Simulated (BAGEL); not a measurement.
# BSiH4OF (SMILES FBO[SiH3]): HF/6-311+G(d,p) (density fitting with qzvpp-jkfit)

Aim: the vertical singlet–triplet gap of BSiH4OF at HF/6-311+G** (density fitting with qzvpp-jkfit), from 2 runs. 

The results are computed with BAGEL 1.2.2.

7 further runs of the same task are left out: 4 that didn't finish, 3 set aside as unsound or not needed.

### Step 1. The system as given

The species is BSiH4OF (8 atoms), meant as a singlet with charge 0. SMILES: `FBO[SiH3]`. The coordinates come from a PBE0-D4/def2-TZVP relaxation. This is one conformer, not always the lowest.

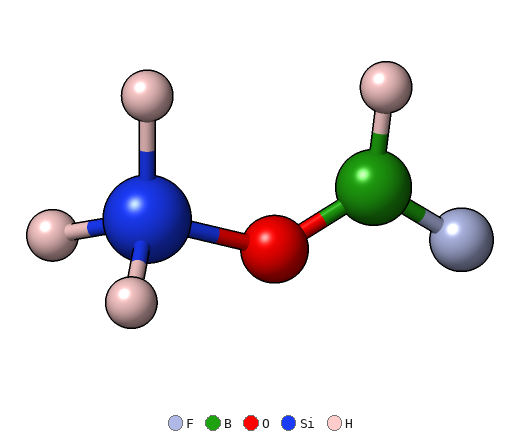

Viewed from a chosen angle; fluorine light blue, boron green, oxygen red, silicon blue, hydrogen pink.

### Step 2. A single-point energy at HF/6-311+G(d,p) (density fitting with qzvpp-jkfit)

The input, job.json:

```json
{ "bagel" : [

{
  "title" : "molecule",
  "basis" : "6-311+gss.json",
  "df_basis" : "qzvpp-jkfit",
  "angstrom" : "true",
  "geometry" : [
    { "atom" : "F", "xyz" : [   -1.599400,   -1.699200,    1.426100 ] },
    { "atom" : "B", "xyz" : [   -0.685400,   -0.787600,    1.133000 ] },
    { "atom" : "O", "xyz" : [   -0.487500,   -0.477100,   -0.157600 ] },
    { "atom" : "Si", "xyz" : [    0.521000,    0.572800,   -0.945400 ] },
    { "atom" : "H", "xyz" : [   -0.075300,   -0.278500,    2.029800 ] },
    { "atom" : "H", "xyz" : [   -0.317100,    1.531000,   -1.702400 ] },
    { "atom" : "H", "xyz" : [    1.370700,    1.295700,    0.034600 ] },
    { "atom" : "H", "xyz" : [    1.365000,   -0.214300,   -1.873700 ] }
  ]
},
{ "title" : "hf" },
{ "title" : "print", "file" : "orbitals.molden", "orbitals" : "true" }

]}
```

The basis set 6-311+G** is read from a file made from the Basis Set Exchange's data (not shown).

Command:

```console
$ BAGEL_NUM_THREADS=1 BAGEL job.json > job.out
```

Standard output:

```text
* using 1 threads per process

  ===============================================================
  ===============================================================

  *** Geometry ***

  { "atom" : "F", "xyz" : [     -3.022428,     -3.211023,      2.694938 ] },
  { "atom" : "B", "xyz" : [     -1.295218,     -1.488348,      2.141060 ] },
  { "atom" : "O", "xyz" : [     -0.921241,     -0.901588,     -0.297821 ] },
  { "atom" : "Si", "xyz" : [      0.984547,      1.082435,     -1.786547 ] },
  { "atom" : "H", "xyz" : [     -0.142296,     -0.526289,      3.835766 ] },
  { "atom" : "H", "xyz" : [     -0.599232,      2.893171,     -3.217070 ] },
  { "atom" : "H", "xyz" : [      2.590248,      2.448518,      0.065385 ] },
  { "atom" : "H", "xyz" : [      2.579476,     -0.404968,     -3.540780 ] },

  Number of auxiliary basis functions:      429

  Since a DF basis is specified, we compute 2- and 3-index integrals:
    o Being stored without compression. Storage requirement is 0.049 GB

  Number of basis functions:      120
  Number of electrons      :       40

    * METHOD: MOLECULE                             0.21

  *** RHF ***

  === Nuclear Repulsion ===
   151.7843657703

      * DIIS with orbital gradients will be used.

  === RHF iteration (6-311+gss.json) ===
      0       -490.09730049          0.02883754           0.09
      1       -490.30558222          0.02073889           0.09
      2       -490.45729465          0.00169843           0.09
      3       -490.45939416          0.00058356           0.09
      4       -490.45953288          0.00011255           0.09
      5       -490.45954203          0.00001847           0.09
      6       -490.45954235          0.00000478           0.09
      7       -490.45954237          0.00000124           0.08
      8       -490.45954237          0.00000034           0.08
      9       -490.45954237          0.00000015           0.08
     10       -490.45954237          0.00000004           0.08
     11       -490.45954237          0.00000002           0.08
     12       -490.45954237          0.00000001           0.08
    * SCF iteration converged.

    * Permanent dipole moment:
           (   -0.643269,    -0.637451,     0.162489) a.u.

    * METHOD: HF                                   1.31

    * METHOD: PRINT                                0.02

  ===============================================================
```

Wall time 1.7 s (1 thread of Arm Neoverse V2, shared host); peak memory 0.14 GiB.

### Step 3. The triplet

The input, input.json:

```json
{ "bagel": [

{
  "title": "molecule",
  "basis": "6-311+gss.json",
  "df_basis": "qzvpp-jkfit",
  "angstrom": true,
  "geometry": [
    { "atom": "F", "xyz": [   -1.599400,   -1.699200,    1.426100 ] },
    { "atom": "B", "xyz": [   -0.685400,   -0.787600,    1.133000 ] },
    { "atom": "O", "xyz": [   -0.487500,   -0.477100,   -0.157600 ] },
    { "atom": "Si", "xyz": [    0.521000,    0.572800,   -0.945400 ] },
    { "atom": "H", "xyz": [   -0.075300,   -0.278500,    2.029800 ] },
    { "atom": "H", "xyz": [   -0.317100,    1.531000,   -1.702400 ] },
    { "atom": "H", "xyz": [    1.370700,    1.295700,    0.034600 ] },
    { "atom": "H", "xyz": [    1.365000,   -0.214300,   -1.873700 ] }
  ]
},
{ "title": "uhf", "charge": 0, "nopen": 2 },
{ "title": "print", "file": "orbitals.molden", "orbitals": true }

]}
```

The basis set 6-311+G** is read from a file made from the Basis Set Exchange's data (not shown).

Command:

```console
$ BAGEL_NUM_THREADS=1 BAGEL input.json > input.out
```

Standard output:

```text
* using 1 threads per process

  ===============================================================
  ===============================================================

  *** Geometry ***

  { "atom" : "F", "xyz" : [     -3.022428,     -3.211023,      2.694938 ] },
  { "atom" : "B", "xyz" : [     -1.295218,     -1.488348,      2.141060 ] },
  { "atom" : "O", "xyz" : [     -0.921241,     -0.901588,     -0.297821 ] },
  { "atom" : "Si", "xyz" : [      0.984547,      1.082435,     -1.786547 ] },
  { "atom" : "H", "xyz" : [     -0.142296,     -0.526289,      3.835766 ] },
  { "atom" : "H", "xyz" : [     -0.599232,      2.893171,     -3.217070 ] },
  { "atom" : "H", "xyz" : [      2.590248,      2.448518,      0.065385 ] },
  { "atom" : "H", "xyz" : [      2.579476,     -0.404968,     -3.540780 ] },

  Number of auxiliary basis functions:      429

  Since a DF basis is specified, we compute 2- and 3-index integrals:
    o Being stored without compression. Storage requirement is 0.049 GB

  Number of basis functions:      120
  Number of electrons      :       40

    * METHOD: MOLECULE                             0.21

  *** Open-shell HF ***

  === Nuclear Repulsion ===
   151.7843657703

      * DIIS with orbital gradients will be used.

  === UHF iteration (6-311+gss.json) ===
      0       -489.72812411          0.05822383           0.18
      1       -489.90061288          0.04954915           0.18
      2       -490.00851061          0.03739760           0.18
      3       -490.14934607          0.00232541           0.18
      4       -490.15238510          0.00133868           0.18
      5       -490.15394118          0.00072659           0.18
      6       -490.15501725          0.00052797           0.18
      7       -490.15614429          0.00028314           0.18
      8       -490.15648039          0.00014948           0.18
      9       -490.15663121          0.00008156           0.18
[... 47 lines of this table left out ...]
     57       -490.15672930          0.00000002           0.18
     58       -490.15672930          0.00000001           0.18
     59       -490.15672930          0.00000001           0.18
     60       -490.15672930          0.00000001           0.18
    * SCF iteration converged.

    * S^2 (UHF) is 2.0422

    * Permanent dipole moment:
           (   -0.119195,    -0.134324,     0.222574) a.u.

    * METHOD: UHF                                 11.28

    * METHOD: PRINT                                0.02

  ===============================================================
```

Run time: 12 s. Hardware: 1 thread of Arm Neoverse V2, shared host; peak memory 0.14 GiB.

### Step 4. Summary of results

At HF/6-311+G** (density fitting with qzvpp-jkfit):

```
                                        quantity          value
                           singlet: total energy  -490.45954 Eh
                          singlet: dipole moment         2.34 D
                            singlet: HOMO energy      -13.05 eV
                            singlet: LUMO energy        1.51 eV
                          singlet: HOMO–LUMO gap       14.57 eV
                           triplet: total energy  -490.15673 Eh
                          triplet: dipole moment         0.73 D
                                   triplet: ⟨S²⟩          2.042
vertical energy of the triplet above the singlet       8.240 eV
```

At this shape the triplet lies 8.24 eV (190 kcal/mol) above the singlet.
